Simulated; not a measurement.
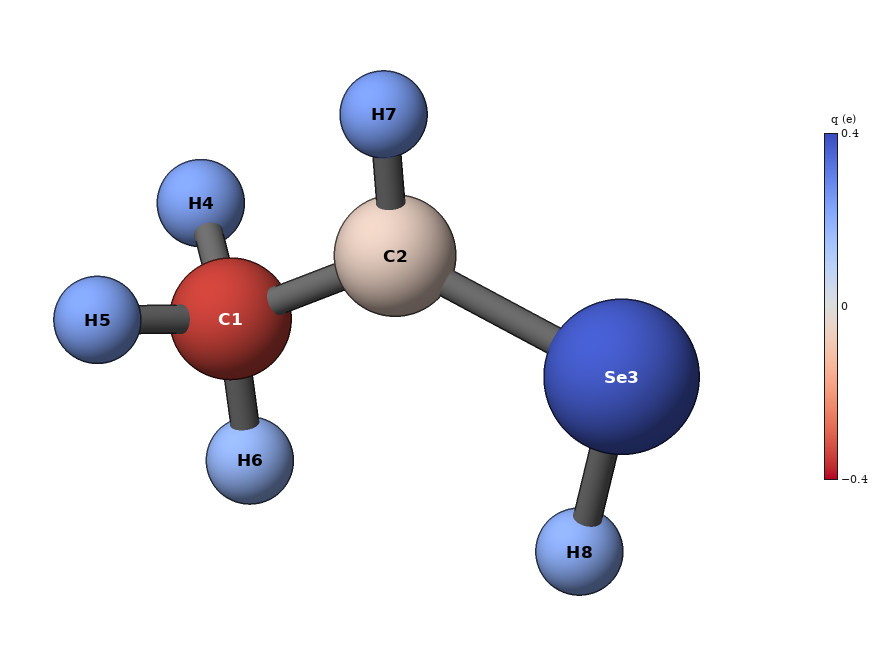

Atoms are coloured by their Mulliken charges. State: charge +1, singlet. The geometry was computed by an optimisation with PBE0-D4/def2-TZVP. No frequency run is at hand to confirm it as a minimum. Properties computed with RKS PBE0-D4/def2-TZVP.

> Which atom carries the highest charge (most positive or least negative)?

Se3 (0.37 e).

> And the lowest?

C1 (−0.34 e).

List the Mulliken charges.

| atom | value (e) |
| --- | --- |
| C1 | −0.34 |
| C2 | −0.05 |
| Se3 | 0.37 |
| H4 | 0.22 |
| H5 | 0.22 |
| H6 | 0.17 |
| H7 | 0.23 |
| H8 | 0.19 |

Mulliken values depend strongly on the basis set and can even reverse the polarity of a bond.

Run time: the PBE0-D4/def2-TZVP run behind this (8 atoms in its input) needed 28 s of wall time on 2 threads of Intel Xeon Platinum 8259CL. The host was shared with other jobs. The program was a development build.
